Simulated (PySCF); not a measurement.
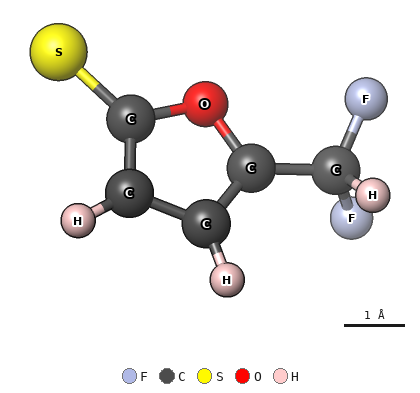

Figure 1. The input geometry (ball-and-stick view, seen at a tilt).

Run report: C5H3F2OS (charge −1), NMR shielding calculation

- system: C5H3F2OS, charge −1, SMILES FC(F)c1ccc([S-])o1
- method: GIAO PBE0/pcSseg-1 NMR shielding, non-relativistic, gas phase (PySCF 2.14.0)

The geometry comes from this level: GFN2-xTB, NEB image 6 of 0 to 8. It belongs to a series of runs on one base structure; here: NEB image 6 of 0 to 8. Figures and captions count atoms from 1; the log counts them from 0 in places.

Log
```
coarse grid: 12176 points
cycle   1  E = -864.5458558679  dE =  1.652e+00  |g| = 8.554e-01  |ddm| = 3.541e+00
cycle   2  E = -864.3978323016  dE =  1.480e-01  |g| = 1.265e+00  |ddm| = 1.922e+00
cycle   3  E = -864.6927919758  dE = -2.950e-01  |g| = 1.497e-01  |ddm| = 1.196e+00
cycle   4  E = -864.6971151805  dE = -4.323e-03  |g| = 8.045e-02  |ddm| = 2.288e-01
cycle   5  E = -864.6985223939  dE = -1.407e-03  |g| = 2.566e-02  |ddm| = 8.930e-02
cycle   6  E = -864.6986575915  dE = -1.352e-04  |g| = 7.024e-03  |ddm| = 2.646e-02
cycle   7  E = -864.6986664734  dE = -8.882e-06  |g| = 2.721e-03  |ddm| = 8.003e-03
final grid: 118320 points
cycle   8  E = -864.7790902062  dE = -2.550e-05  |g| = 1.467e-02  |ddm| = 3.633e-02
cycle   9  E = -864.7790117156  dE =  7.849e-05  |g| = 2.468e-02  |ddm| = 3.013e-02
cycle  10  E = -864.7791317396  dE = -1.200e-04  |g| = 1.943e-03  |ddm| = 1.995e-02
cycle  11  E = -864.7791325876  dE = -8.479e-07  |g| = 5.273e-04  |ddm| = 2.554e-03
cycle  12  E = -864.7791326581  dE = -7.050e-08  |g| = 1.364e-04  |ddm| = 7.854e-04
cycle  13  E = -864.7791326611  dE = -3.008e-09  |g| = 5.331e-05  |ddm| = 1.279e-04
cycle  14  E = -864.7791326618  dE = -6.710e-10  |g| = 1.622e-05  |ddm| = 8.726e-05
```

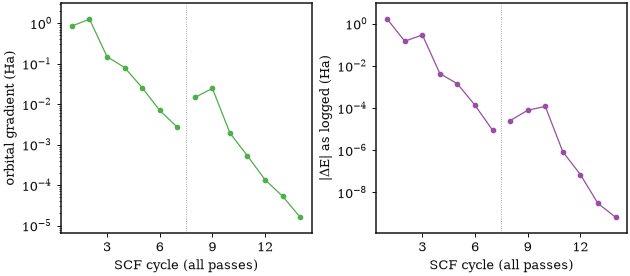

Figure 2. Convergence of the self-consistent field: orbital gradient and size of the energy change against the SCF cycle. The dotted line marks the change from a coarse to the final integration grid. The first 7 cycles use a coarse grid, the final grid takes over at cycle 8, and the field converges after 14 cycles in all.

```
converged SCF energy = -864.7791326618

GIAO shielding tensors (ppm)
atom      isotropic    diamagn.    paramagn.     s11        s22        s33       span
  0 F      257.867     473.109    -215.241    133.888    295.632    344.082    210.194
  1 C       68.315     234.231    -165.916     49.328     66.656     88.961     39.633
  2 F      330.924     469.540    -138.616    220.592    346.603    425.577    204.985
  3 C       50.981     257.534    -206.553      6.650     50.147     96.145     89.495
  4 C       65.821     253.587    -187.766    -25.390     62.590    160.262    185.652
  5 C       78.821     252.760    -173.939      5.390     95.932    135.140    129.750
  6 C       -3.086     250.042    -253.128   -104.035     24.915     69.863    173.899
  7 S      538.668    1056.285    -517.617    334.229    630.695    651.081    316.852
  8 O       21.976     397.793    -375.817   -151.922     -3.360    221.210    373.132
  9 H       24.984      27.538      -2.554     22.460     24.132     28.360      5.900
 10 H       25.543      33.135      -7.592     24.353     24.903     27.373      3.020
 11 H       26.156      32.817      -6.661     23.343     26.476     28.648      5.305
```

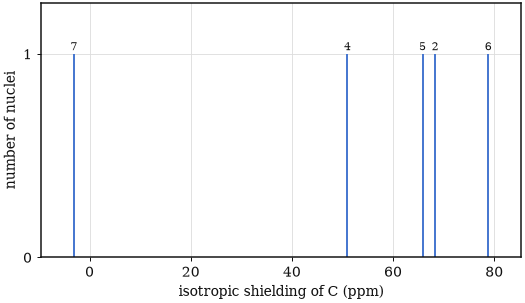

Figure 3. Isotropic shieldings of the carbon nuclei in this fixed geometry, labelled by atom number; shielding grows to the right, so chemical shift grows to the left. The least shielded is C7 (−3.1 ppm), the most shielded C6 (78.8 ppm).

This output came from the following input.

Input file
```
{"job": {"kind": "nmr", "xc": "PBE0", "basis": "pcSseg-1", "pop": false}, "charge": -1, "multiplicity": 1}
F     -2.602100     0.291800     0.960300
C     -1.833500     0.453900    -0.193600
F     -2.064300     1.733800    -0.568400
C     -0.409500     0.133600     0.006500
C      0.207800    -1.089400     0.099800
C      1.568500    -0.843800     0.302100
C      1.732200     0.538400     0.312000
S      3.122400     1.458400     0.470700
O      0.516800     1.134300     0.143500
H     -2.309400    -0.209200    -0.939100
H     -0.284200    -2.044000     0.033700
H      2.356400    -1.558600     0.434600
```

The first line tells a small driver script what to run in PySCF; the rest is the geometry in Å.

Run as:
```bash
OMP_NUM_THREADS=1 python <driver script> task.json out
```

Key numbers

```tsv
quantity	value
outcome	converged
total energy	−864.779133 hartree
HOMO	−0.48 eV
LUMO	4.07 eV
isotropic shielding, F	257.9 to 330.9 ppm
isotropic shielding, C	−3.1 to 78.8 ppm
isotropic shielding, S	538.7 ppm
isotropic shielding, O	22.0 ppm
isotropic shielding, H	25.0 to 26.2 ppm
hardware	1 CPU thread, shared host
wall time	55 s
peak memory	0.88 GiB
```

Hardware used: one thread of Intel Xeon at 2.5 GHz. The machine was shared with other jobs.
